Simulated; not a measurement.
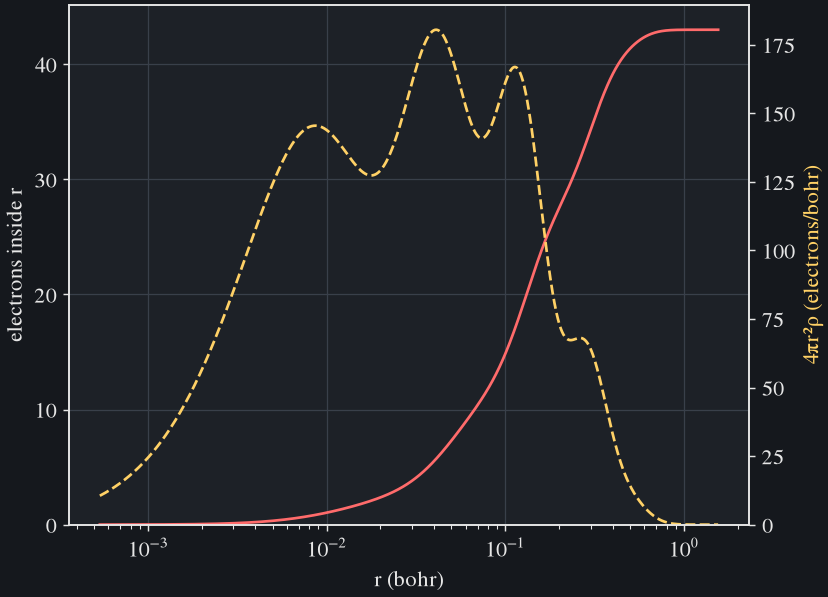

The Np⁵⁰⁺ ion; electrons: [Kr] 4d5 5s2 (4d3/2: 4, 4d5/2: 1). Method: Dirac Kohn-Sham, PBEsol, spin-unpolarised, spherical densities, finite nucleus; computed with the in-house radial solver.

The plot shows the number of electrons inside radius r (solid) and the radial density 4πr²ρ (dashed).

Describe it and give its main numbers.

The count levels off at 43 electrons. Half of them lie within 0.142 bohr, 90 % within 0.387 bohr and 99 % within 0.639 bohr. The radial density has minima at 0.0178, 0.0737 and 0.232 bohr, where the count stands at 2.1, 10.9 and 29.7; these part the shells that the density resolves.

Time and hardware: the run behind this took 0.13 s of wall time on one thread (processor not recorded).
